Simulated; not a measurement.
**Cl$_{2}$H$_{2}$Si: density, localisation and related maps**

```xyz
5

Si    0.0063   -0.0103   -0.0081
H     0.0250   -0.0430    1.4868
Cl    1.9618    0.0038   -0.6905
H    -0.6920    1.1993   -0.5422
Cl   -0.9834   -1.6966   -0.6908
```

Computed with RKS PBE/def2-SVP.

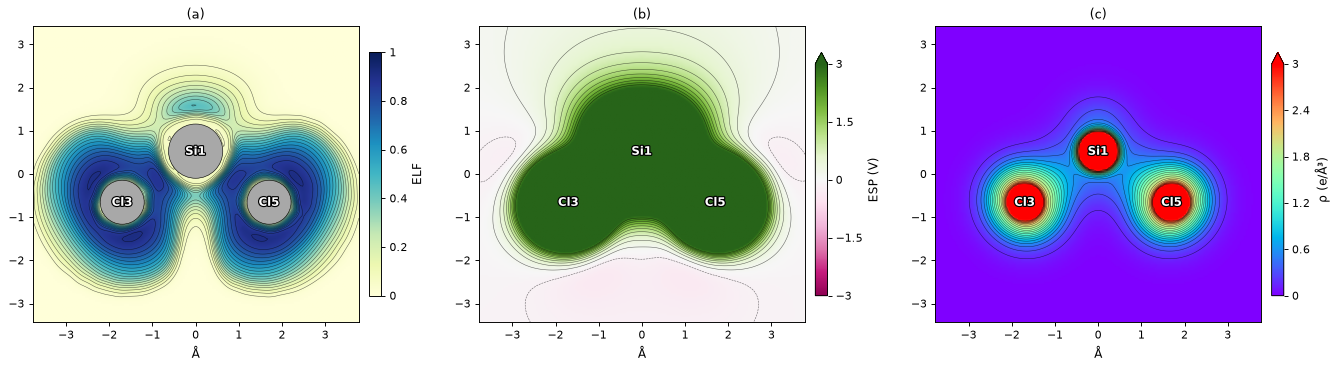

Figure 1. (a) ELF; (b) electrostatic potential; (c) total electron density on the plane of atoms Cl3, Si1 and Cl5. Grey discs cover the atomic cores in the ELF map.

Question: Describe what can be read from this map.

Answer:
- Atoms in the plane: Si and Cl.
- Si–Cl (2.07 Å): ρ is about 0.83 e/Å³ halfway; the ELF peaks at about 0.85 between the atoms, as expected for a shared but strongly polarised pair.
- The ELF also peaks beside Cl3 and Cl5, away from the bonds: lone-pair regions.
- In this plane, outside the dense part of the molecule, the potential is most negative (−0.4 V) near Cl3 and Cl5.

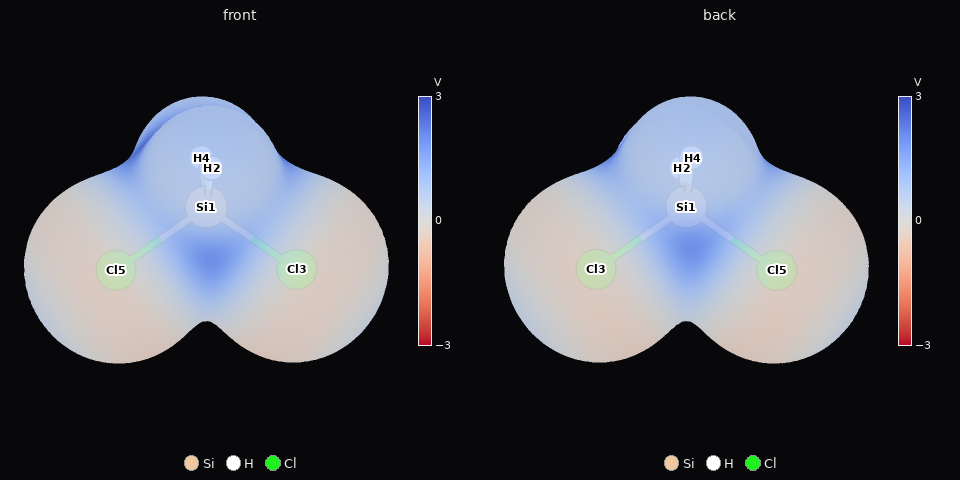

Figure 2. The electrostatic potential painted on the density surface at 0.004 e/bohr³, seen from the front and from behind; red is negative and blue positive.

Question: Where is the surface potential most negative and most positive?

Answer: The most negative region (about −0.3 V) lies over Cl3 and Cl5, the most positive (about +2.4 V) over Si1. Cl3 shows a σ-hole: about +0.4 V at the tip opposite its bond, against about −0.2 V on its flanks. Cl5 shows a σ-hole: about +0.4 V at the tip opposite its bond, against about −0.2 V on its flanks.

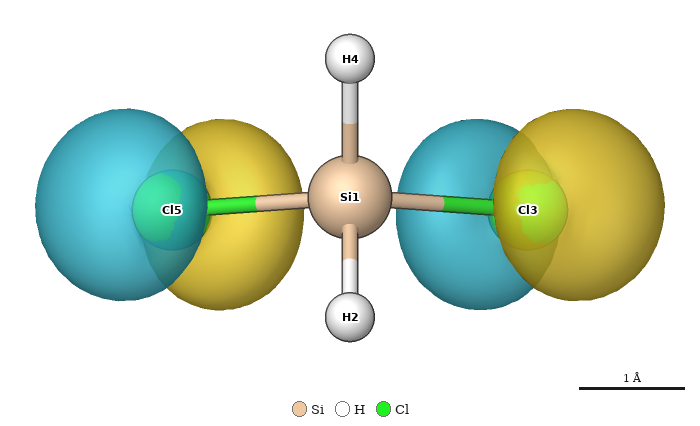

Figure 3. The HOMO−1 at ±0.15 Å⁻³ᐟ² (yellow and cyan are the two phases), seen from one side.

Question: Describe this orbital and give its energy.

Answer: By Hirshfeld shares it lies mainly on Cl3 (about 45 %) and Cl5 (about 45 %); largely a combination of lone pairs on Cl3 and Cl5. Its energy is −7.80 eV.

Time and hardware: the PBE/def2-SVP relaxation behind this (5 atoms in its input) took 6.8 s of wall time on one thread of Arm Neoverse V1, with a peak memory of 0.11 GiB. Launch command: `dft run input.yaml --threads 1 --pin off --max-ram 2048MiB --backend cpu --events-out ev --progress --plain --runs-dir out`. The host was shared, so the time is rough. The program was a development build.
